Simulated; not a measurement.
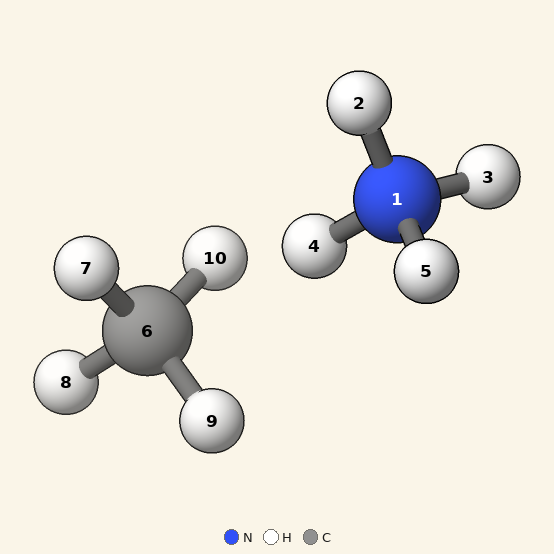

The atoms are numbered. State: charge +1, singlet. Computed geometry: PBE-D4/def2-SVP optimisation. No frequency run is at hand to confirm it as a minimum.

List the bonds and their lengths.

| bond | length (Å) | order |
| --- | --- | --- |
| N1–H2 | 1.037 | single |
| N1–H3 | 1.037 | single |
| N1–H4 | 1.056 | single |
| N1–H5 | 1.037 | single |
| C6–H7 | 1.108 | single |
| C6–H8 | 1.106 | single |
| C6–H9 | 1.109 | single |
| C6–H10 | 1.109 | single |

Cost: the calculation behind this (10 atoms in its input) took 7.5 s (wall time) on 2 threads (processor not recorded). The program was a development build.
